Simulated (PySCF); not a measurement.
C₅H₁₆F₄S₃Si₄: NMR shielding calculation

System: C₅H₁₆F₄S₃Si₄, SMILES C[Si@@H](F)S[Si@@](C)(F)S[Si@](C)(F)S[Si](C)(C)F.
Method: GIAO PBE0/6-31G* NMR shielding, non-relativistic, gas phase (PySCF 2.14.0).

The geometry comes from this level: GFN2-xTB. Figures and captions count atoms from 1; the log counts them from 0 in places.

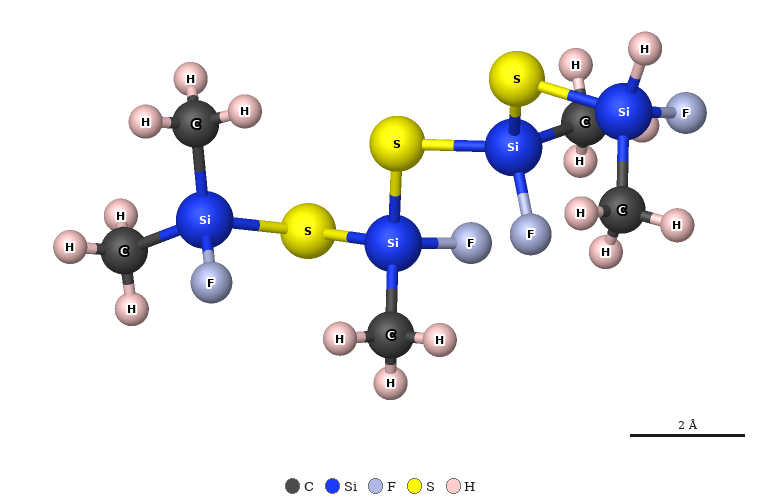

*The structure (ball-and-stick view, seen at a tilt).*

The input:
```
{"job": {"xc": "PBE0", "basis": "6-31G*", "kind": "nmr", "pop": false}, "charge": 0, "multiplicity": 1}
C      4.753344     2.255088     1.010711
Si     4.299297     2.597128    -0.786489
F      4.947384     1.411422    -1.675735
S      2.176481     2.581580    -1.140132
Si     1.726455     0.494298    -1.001518
C      2.415944    -0.580515    -2.386488
F      2.372431    -0.049507     0.389661
S     -0.398182     0.416863    -0.765074
Si    -0.619194    -1.557251     0.076858
C     -0.124254    -1.658427     1.893584
F      0.388217    -2.515835    -0.750321
S     -2.533593    -2.359912    -0.399753
Si    -3.895028    -0.956023     0.545037
C     -5.506036    -1.892995     0.852363
C     -4.023201     0.679217    -0.389627
F     -3.247776    -0.628573     2.001405
H      5.831610     2.230948     1.139242
H      4.357661     1.296103     1.337531
H      4.354227     3.019093     1.670779
H      4.762584     3.822935    -1.395701
H      2.168414    -1.624570    -2.221587
H      2.006324    -0.286805    -3.348416
H      3.496586    -0.492382    -2.442575
H      0.907111    -1.348783     2.031579
H     -0.222144    -2.678394     2.254256
H     -0.753252    -1.024372     2.510094
H     -6.239981    -1.252931     1.331564
H     -5.933940    -2.258470    -0.074969
H     -5.338895    -2.750950     1.497265
H     -4.452195     0.537844    -1.376561
H     -3.043193     1.131336    -0.520201
H     -4.648426     1.385534     0.148237
```

The first line tells a small driver script what to run in PySCF; the rest is the geometry in Å.

Machine: 1 CPU thread, shared host.

Run as:
```bash
OMP_NUM_THREADS=1 python <driver script> task.json out
```

What the program printed:
```
coarse grid: 31064 points
cycle   1  E = -2950.7911050692  dE =  1.412e+00  |g| = 1.199e+00  |ddm| = 5.141e+00
cycle   2  E = -2950.5884499276  dE =  2.027e-01  |g| = 1.658e+00  |ddm| = 2.504e+00
cycle   3  E = -2951.0737689647  dE = -4.853e-01  |g| = 1.811e-01  |ddm| = 1.498e+00
cycle   4  E = -2951.0812104239  dE = -7.441e-03  |g| = 3.196e-02  |ddm| = 2.149e-01
cycle   5  E = -2951.0814585358  dE = -2.481e-04  |g| = 9.367e-03  |ddm| = 4.522e-02
cycle   6  E = -2951.0814835913  dE = -2.506e-05  |g| = 1.837e-03  |ddm| = 1.531e-02
cycle   7  E = -2951.0814842814  dE = -6.901e-07  |g| = 7.370e-04  |ddm| = 2.729e-03
final grid: 271352 points
cycle   8  E = -2950.9352982201  dE = -3.735e-05  |g| = 1.338e-02  |ddm| = 3.996e-02
cycle   9  E = -2950.9352730273  dE =  2.519e-05  |g| = 1.645e-02  |ddm| = 3.210e-02
cycle  10  E = -2950.9353489473  dE = -7.592e-05  |g| = 7.242e-04  |ddm| = 1.815e-02
cycle  11  E = -2950.9353490716  dE = -1.243e-07  |g| = 2.112e-04  |ddm| = 1.099e-03
cycle  12  E = -2950.9353490800  dE = -8.471e-09  |g| = 7.492e-05  |ddm| = 2.700e-04
cycle  13  E = -2950.9353490811  dE = -1.102e-09  |g| = 2.058e-05  |ddm| = 8.736e-05
cycle  14  E = -2950.9353490812  dE = -9.095e-11  |g| = 4.237e-06  |ddm| = 2.341e-05
```

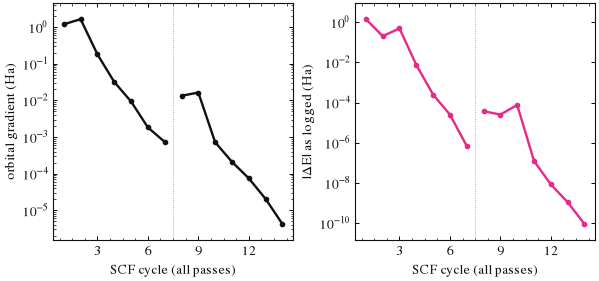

*Convergence of the self-consistent field: orbital gradient and size of the energy change against the SCF cycle. The dotted line marks the change from a coarse to the final integration grid.*

The first 7 cycles use a coarse grid, the final grid takes over at cycle 8, and the field converges after 14 cycles in all.

```
converged SCF energy = -2950.9353490812

GIAO shielding tensors (ppm)
atom      isotropic    diamagn.    paramagn.     s11        s22        s33       span
  0 C      190.780     253.215     -62.434    180.346    188.783    203.213     22.867
  1 Si     372.908     879.259    -506.352    339.101    369.457    410.165     71.064
  2 F      353.237     468.407    -115.169    309.505    362.540    387.667     78.163
  3 S      681.453    1063.832    -382.379    605.545    644.218    794.596    189.051
  4 Si     356.913     885.072    -528.159    339.626    347.210    383.903     44.277
  5 C      184.332     256.260     -71.928    173.290    177.590    202.116     28.826
  6 F      311.965     477.449    -165.484    292.993    306.007    336.896     43.903
  7 S      652.609    1067.832    -415.222    588.047    599.914    769.867    181.819
  8 Si     355.977     884.300    -528.323    334.392    354.732    378.807     44.415
  9 C      183.565     258.169     -74.604    171.913    176.760    202.023     30.109
 10 F      319.651     471.786    -152.135    295.112    317.816    346.025     50.913
 11 S      669.994    1063.360    -393.366    597.527    667.640    744.815    147.287
 12 Si     364.745     882.115    -517.369    338.755    369.197    386.283     47.528
 13 C      191.868     248.549     -56.682    183.001    187.374    205.228     22.227
 14 C      191.165     257.374     -66.208    183.470    188.460    201.566     18.095
 15 F      332.789     477.212    -144.424    305.339    331.130    361.898     56.559
 16 H       31.956      25.490       6.466     27.417     28.522     39.929     12.512
 17 H       31.352      34.013      -2.662     25.710     31.502     36.842     11.132
 18 H       32.171      30.762       1.409     27.788     30.125     38.599     10.811
 19 H       26.378      26.400      -0.022     22.537     23.225     33.372     10.835
 20 H       31.386      33.519      -2.133     25.333     31.743     37.082     11.749
 21 H       31.769      32.100      -0.332     28.526     29.398     37.381      8.855
 22 H       31.520      30.922       0.598     25.583     30.856     38.120     12.537
 23 H       31.489      35.502      -4.013     25.326     31.380     37.761     12.436
 24 H       31.724      31.877      -0.154     27.398     29.340     38.433     11.035
 25 H       31.514      35.142      -3.628     27.285     31.059     36.198      8.913
 26 H       32.066      26.036       6.030     27.287     29.400     39.510     12.223
 27 H       32.181      27.185       4.996     27.589     30.324     38.630     11.041
 28 H       31.760      27.861       3.899     26.681     30.552     38.047     11.367
 29 H       32.204      31.741       0.463     28.840     29.262     38.511      9.670
 30 H       31.091      37.002      -5.911     23.819     29.978     39.476     15.657
 31 H       32.020      30.816       1.204     27.610     28.980     39.468     11.858
```

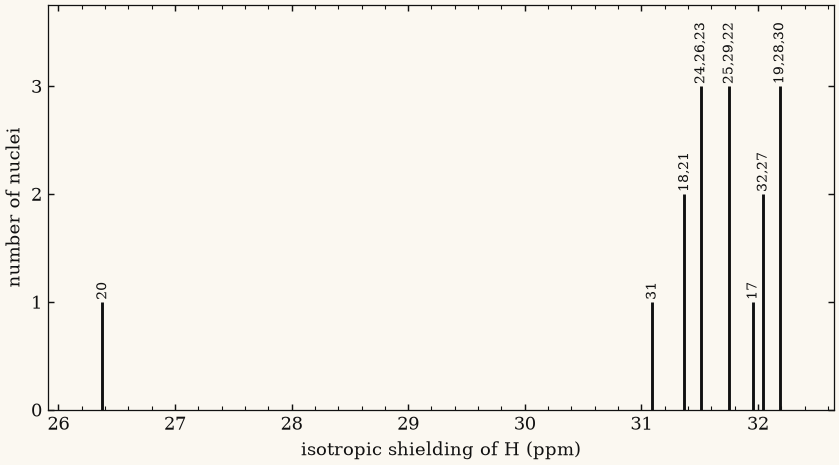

*Isotropic shieldings of the hydrogen nuclei in this fixed geometry, labelled by atom number; shielding grows to the right, so chemical shift grows to the left.*

The least shielded is H20 (26.4 ppm), the most shielded H30 (32.2 ppm).

Results in brief:

```tsv
quantity	value
outcome	converged
total energy	−2950.935349 hartree
HOMO	−7.35 eV
LUMO	−0.49 eV
dipole moment	1.81 D
isotropic shielding, C	183.6 to 191.9 ppm
isotropic shielding, Si	356.0 to 372.9 ppm
isotropic shielding, F	312.0 to 353.2 ppm
isotropic shielding, S	652.6 to 681.5 ppm
isotropic shielding, H	26.4 to 32.2 ppm
wall time	2.1 min
peak memory	1.9 GiB
```

Hardware: one thread of Arm Neoverse V2. The machine was shared with other jobs.
